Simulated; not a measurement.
**Ligand exchange: C3H9Ga + GeH3Cl → C2H6ClGa + GeH3(CH3)**

Species: C3H9Ga `C[CH2][GaH][CH3]`, singlet; GeH3Cl (chlorogermane) `[Cl][GeH3]`, singlet; C2H6ClGa `C[CH2][GaH][Cl]`, singlet; GeH3(CH3) (methyl germane), singlet. The partners trade CH3 for Cl: Ga–CH3 and Ge–Cl bonds give way to Ga–Cl and Ge–CH3.

Shapes, held fixed at every level: PBE0-D4/def2-TZVP. Flexible molecules stand in one conformer, not always the lowest. Programs: an electronic-structure code. The zero-point and thermal change to 298 K, harmonic and unscaled (PBE0-D4/def2-TZVP), is +2.5 kJ/mol.

```csv
level,kind,ΔH(298 K) (kJ/mol),less CCSD(T)/def2-TZVPP
PBE-D4/def2-TZVPP,GGA,-61.1,+2.3
r2SCAN-D4/def2-TZVPP,meta-GGA,-64.4,-1.0
PBE0-D4/def2-TZVPP,global hybrid,-62.5,+0.9
r2SCAN0-D4/def2-TZVPP,global hybrid,-64.9,-1.5
wB97M-V/def2-TZVPP,range-separated hybrid,-61.1,+2.3
MP2/def2-SVP,perturbation theory,-71.3,-7.9
CCSD/def2-TZVPP,coupled cluster or CI,-63.7,-0.3
CCSD(T)/def2-TZVPP,coupled cluster or CI,-63.4,0.0
```

The highest level, CCSD(T)/def2-TZVPP, gives ΔH(298 K) = -63.4 kJ/mol; the levels span -71.3 to -61.1. The column of differences is taken from that level and isn't an error. No measured value is set beside it here. Relativity is left out for Ga, Ge unless named. Correlated rows may include outer-core shells of Ga, Ge, which these sets cover unevenly.

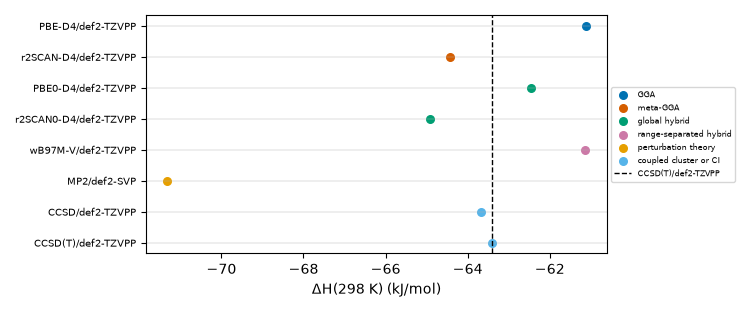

The values of the table, level by level.

Cost: 32 timed runs behind this (inputs of 5 to 13 atoms) took 0.7 s to 3.9 min of wall time each (median 4.3 s), on 2 to 4 threads (processor not recorded). Among them: PBE-D4/def2-TZVPP single point (4 runs), 1 to 2.6 s each; CCSD(T)/def2-SVP single point (4 runs), 0.7 to 7 s each; wB97M-V/def2-TZVPP single point (4 runs), 3.7 to 11 s each; CCSD(T)/def2-TZVPP single point (4 runs), 4.3 s to 3.9 min each. Each time covers all that its run computed. The program was a development build.
